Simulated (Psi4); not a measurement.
# CHS (thioformyl radical): UPBE0/6-311G(d,p)

Wanted: a single-point energy of CHS (thioformyl radical). 

The results are computed with Psi4 1.11.

2 further runs of the same task are left out: 1 that didn't finish, 1 set aside as unsound or not needed.

**1. The molecule**

The species is CHS (3 atoms), meant as a doublet with charge 0. As SMILES, `[CH]=S`. Geometry: relaxed at GFN2-xTB.

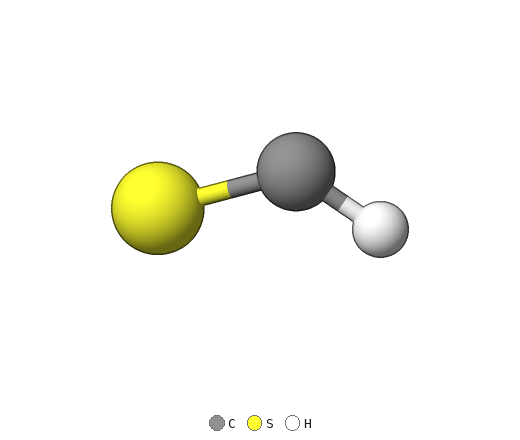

Viewed from a chosen angle; carbon grey, sulfur yellow, hydrogen white.

**2. A single-point energy at UPBE0/6-311G(d,p)**

Input file job.dat:

```
memory 1600 mb

molecule {
  0 2
  C     -0.162530     0.369280    -0.045900
  S      1.131220    -0.233320     0.594460
  H     -0.968690    -0.135960    -0.548560
  units angstrom
  symmetry c1
}

set basis 6-311G**
set reference uks
set puream true
set e_convergence 1e-09
set d_convergence 1e-08
set scf_type pk
set dft_radial_points 99
set dft_spherical_points 590
set maxiter 200

e_tot, wfn = energy('pbe0', return_wfn=True)
oeprop(wfn, 'WIBERG_LOWDIN_INDICES', 'MAYER_INDICES', 'QUADRUPOLE')
```

The run is started by

```sh
$ psi4 job.dat job.out -n 1
```

job.out:

```text
[...]
  Running in c1 symmetry.
[...]
  Nuclear repulsion =   38.964786270662806
[...]
  Multiplicity = 2
[...]
  Nalpha       = 12
  Nbeta        = 11
[...]
    Number of basis functions: 50
[...]
   @UKS iter   1:  -436.49301755293919   -2.01785e-01   1.10397e-02 DIIS/ADIIS
[...]
   @UKS iter  14:  -436.63135837330503   -2.89901e-12   4.81992e-09 DIIS
[...]
   @S^2 Observed:                7.561975087E-01
[...]
    Orbital Energies [Eh]
    ---------------------
    Alpha Occupied:
       1A    -89.048678     2A    -10.304335     3A     -8.033759
       4A     -5.969094     5A     -5.967734     6A     -5.965248
       7A     -0.847275     8A     -0.614056     9A     -0.453470
      10A     -0.370478    11A     -0.355646    12A     -0.223223
    Alpha Virtual:
      13A     -0.092953    14A      0.058681    15A      0.099468
      16A      0.182932    17A      0.187927    18A      0.279169
      19A      0.318656    20A      0.349217    21A      0.443486
      22A      0.461896    23A      0.591880    24A      0.689369
      25A      0.712730    26A      0.743833    27A      0.745012
[...]
  @UKS Final Energy:  -436.63135837330503
   => Energetics <=
    Nuclear Repulsion Energy =             38.9647862706628061
    One-Electron Energy =                -678.5293388571290052
    Two-Electron Energy =                 226.5282609407754535
    DFT Exchange-Correlation Energy =     -23.5950667276143449
    Empirical Dispersion Energy =           0.0000000000000000
    VV10 Nonlocal Energy =                  0.0000000000000000
    Total Energy =                       -436.6313583733050905
[...]
 Multipole Moments:
 ------------------------------------------------------------------------------------
     Multipole            Electronic (a.u.)      Nuclear  (a.u.)        Total (a.u.)
 ------------------------------------------------------------------------------------
 L = 1.  Multiply by 2.5417464519 to convert [e a0] to [Debye]
 Dipole X            :          1.4860734           -1.8188300           -0.3327566
 Dipole Y            :         -0.2629256           -0.0661343           -0.3290598
 Dipole Z            :          0.0000000            0.0000000            0.0000000
 Magnitude           :                                                    0.4679822
 L = 2.  Multiply by 1.3450342976 to convert [e a0^2] to [Debye ang]
 Quadrupole XX       :        -58.5230329           46.1848343          -12.3381986
 Quadrupole XY       :         13.4884572          -13.1498355            0.3386216
[...]
```

Wall time 4.5 s (1 thread of AMD EPYC 9R45 (Zen 5), shared host); peak memory 0.42 GiB.

**3. Results**

At UPBE0/6-311G**:

| quantity | value |
| --- | --- |
| total energy | -436.63136 Eh |
| dipole moment | 1.19 D |
| HOMO energy (highest over α and β) | -6.07 eV |
| LUMO energy (lowest over α and β) | -2.53 eV |
| ⟨S²⟩ | 0.756 |
